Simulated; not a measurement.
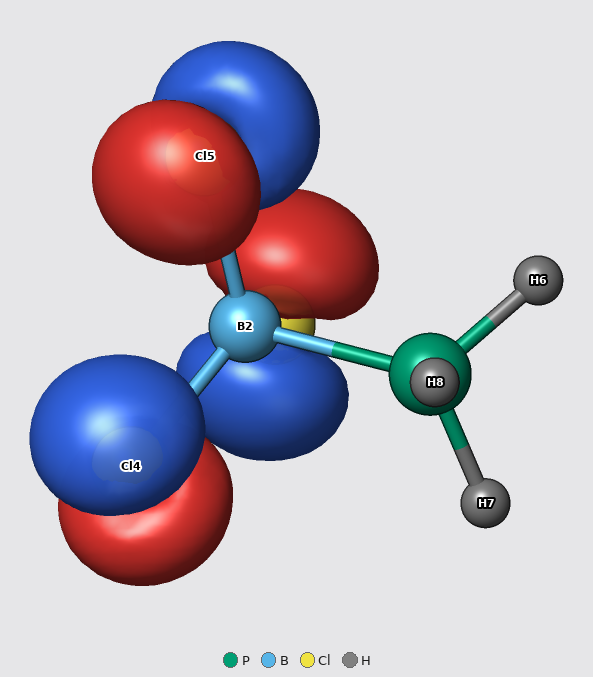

The picture shows: BCl$_{3}$H$_{3}$P. The HOMO at ±0.15 Å⁻³ᐟ² (blue and red are the two phases), seen at a tilt.

Geometry: PBE0-D4/def2-TZVP.

All numbers below come from RKS PBE0-D4/def2-TZVPP.

Input

```
crystal:
  periodic: [false, false, false]
  atoms:
    - {symbol: P, position_ang: [-0.528712, -0.262046, 0.714583]}
    - {symbol: B, position_ang: [0.619655, 0.279090, -0.818732]}
    - {symbol: Cl, position_ang: [2.307533, 0.291533, -0.129659]}
    - {symbol: Cl, position_ang: [0.331950, -1.014906, -2.070408]}
    - {symbol: Cl, position_ang: [-0.009649, 1.925360, -1.286338]}
    - {symbol: H, position_ang: [-0.484565, 0.591229, 1.829720]}
    - {symbol: H, position_ang: [-0.240715, -1.520519, 1.268622]}
    - {symbol: H, position_ang: [-1.903098, -0.346843, 0.436311]}
basis:
  gaussian: {orbitals: def2-TZVPP}
hamiltonian: {xc: pbe0, dispersion: d4}
output: {orbitals: {seedname: orbitals}}
```

Launched as:

```sh
dft run in.yaml --threads 4 --pin off --events-out ev --progress --plain --max-ram 10444MiB
```

Q: Describe this orbital and give its energy.

A: By Hirshfeld shares it lies mainly on Cl4 (about 30 %), Cl3 (about 30 %) and Cl5 (about 30 %); largely a combination of lone pairs on Cl4, Cl3 and Cl5. Its energy is −8.17 eV.

Timing: the PBE0-D4/def2-TZVPP single point behind this (8 atoms in its input) took 2.7 s on 4 threads of Arm Neoverse V2. The host was shared, and the program was a development build.
